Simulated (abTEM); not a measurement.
# Diffracted beams against thickness: CaBr₂ along [110]

CaBr₂, tetragonal, space group P4₂/mnm (No. 136); a = 6.855 Å and c = 4.410 Å. A parallel beam of 200 keV electrons enters along [110]; the intensities behind ever thicker crystals come from a multislice simulation (abTEM), averaged over 3 snapshots of vibrating atoms. Each diffracted beam stands for itself alone; its equivalents by symmetry are as strong.

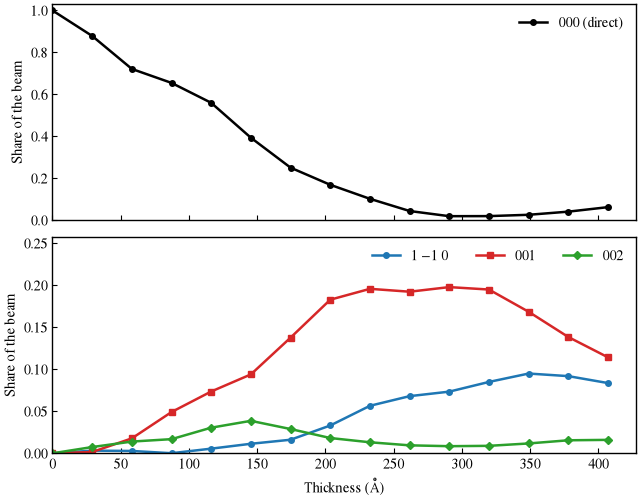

The direct beam weakens to 2 % at 291 Å and stands at 6 % at 407 Å. The strongest diffracted beam, 001, reaches 19.8 % at 291 Å. The potential includes the change by bonding. With free atoms instead, the largest difference among the thicknesses shown is on 001 at 349 Å: 15.2 instead of 16.8 %. The points lie 29 Å apart, so quicker swings would not show. The run says nothing on whether this crystal structure is the stable one.

Measured cost: 100 s on 1 thread of Arm Neoverse V1, shared host (abTEM, diffraction pattern, CaBr2).
